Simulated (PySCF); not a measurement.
Consider C4H15N3Si2.

```xyz
24

C     0.9630    2.7303   -0.7813
N     0.8400    1.5070   -0.9660
Si    0.8375    0.2039    0.1701
N     2.1256   -0.7323   -0.4752
C     2.6095   -1.9746    0.0661
N    -0.7546   -0.5118    0.1943
C    -0.7622   -1.8904    0.6428
Si   -2.2410    0.0428   -0.5064
C    -2.3130    1.9252   -0.6510
H     0.9685    3.4026   -1.6373
H     1.0690    3.2119    0.1957
H     1.1881    0.4759    1.5718
H     2.3092   -0.6484   -1.4632
H     3.6734   -2.0952   -0.1519
H     2.4805   -1.9638    1.1458
H     2.0764   -2.8461   -0.3316
H    -0.5366   -2.5772   -0.1776
H    -1.7399   -2.1557    1.0421
H    -0.0184   -2.0383    1.4235
H    -3.3002   -0.4161    0.4122
H    -2.4774   -0.5661   -1.8291
H    -1.9739    2.4140    0.2561
H    -1.7008    2.2823   -1.4703
H    -3.3345    2.2398   -0.8383
```

Geometry: GFN2-xTB.

Computed with PBE0/pcSseg-1, SCF density, gas phase, non-relativistic in PySCF.

Predict the electron density and electron localisation function between the atoms.

Answer. Si–N (1.75 Å): ρ is about 1.1 e/Å³ halfway; the ELF peaks at about 0.90 between the atoms: a shared but strongly polarised pair.
C–N (1.45 Å): the density is about 1.9 e/Å³ at the midpoint; the ELF peaks at about 0.90 between the atoms: a shared electron pair.
C–H (1.09 Å): ρ at the midpoint is about 1.9 e/Å³; the ELF climbs to about 1 towards the hydrogen, as it does in any bond to H; a covalent bond by its length.

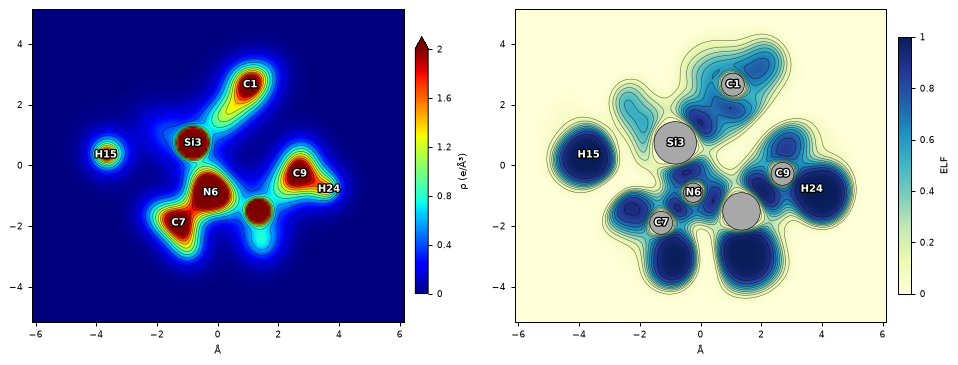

Computed electron density and electron localisation function on the plane of atoms Si3, N6 and C7, in this order. Grey discs cover the atomic cores in the ELF map. 

Time and hardware: the PBE0/pcSseg-1 NMR shielding run behind this (24 atoms in its input) took 2.2 min of wall time on one thread of Arm Neoverse N1, with a peak memory of 1.1 GiB. The host was shared with other jobs.
